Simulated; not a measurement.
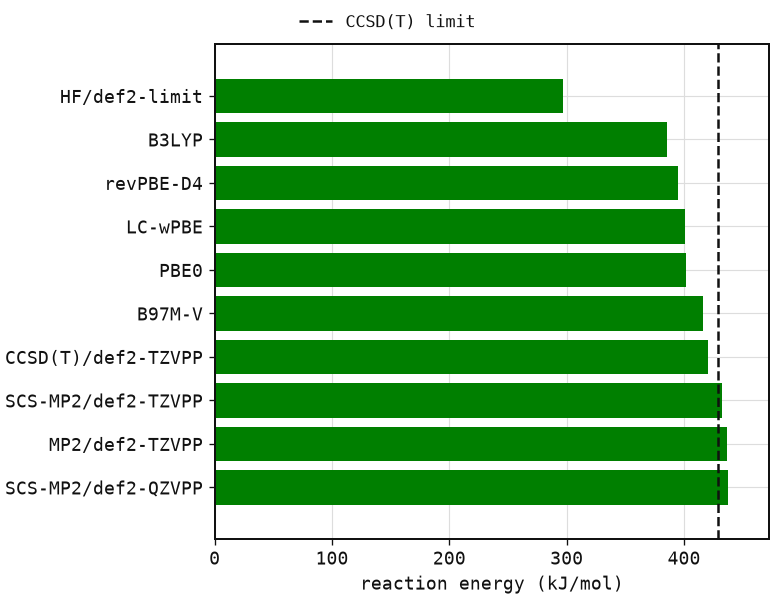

Electronic reaction energy of C₃H₄F₄ (FC(F)CC(F)F) → CHF₂ (F[CH]F) [doublet] + C₂H₃F₂ ([CH2]C(F)F) [doublet] (SMILES in brackets) at several levels (functionals in def2-TZVPP unless a basis is named), isolated molecules at PBE0-D4 triple-zeta geometries, minima by their frequencies, no zero-point or thermal terms. The line is frozen-core CCSD(T) at the basis limit (MP2 extrapolated from triple and quadruple zeta, plus CCSD(T) less MP2 in a smaller set). No dispersion term is added to B3LYP, LC-wPBE and PBE0. The distance of CCSD(T)/def2-TZVPP, SCS-MP2/def2-TZVPP, MP2/def2-TZVPP and SCS-MP2/def2-QZVPP to the limit includes basis error. The limit lies 8.5 kJ/mol from CCSD(T)/def2-TZVPP, so the line itself is uncertain by a part of that.

**Which level comes closest to the line (CCSD(T) limit), and which misses most?**

Closest SCS-MP2/def2-TZVPP (432.3 kJ/mol), against 429.2 kJ/mol; farthest HF/def2-limit (296.6 kJ/mol).

**What do zero-point energy and temperature add?**

Zero-point change −26.7 kJ/mol; at 298.15 K and 1 bar the CCSD(T) limit plus thermal terms gives an enthalpy of reaction of 408.0 and a free energy of 344.4 kJ/mol (harmonic PBE0-D4 modes, ideal gas).

Note: one conformer of each flexible molecule.
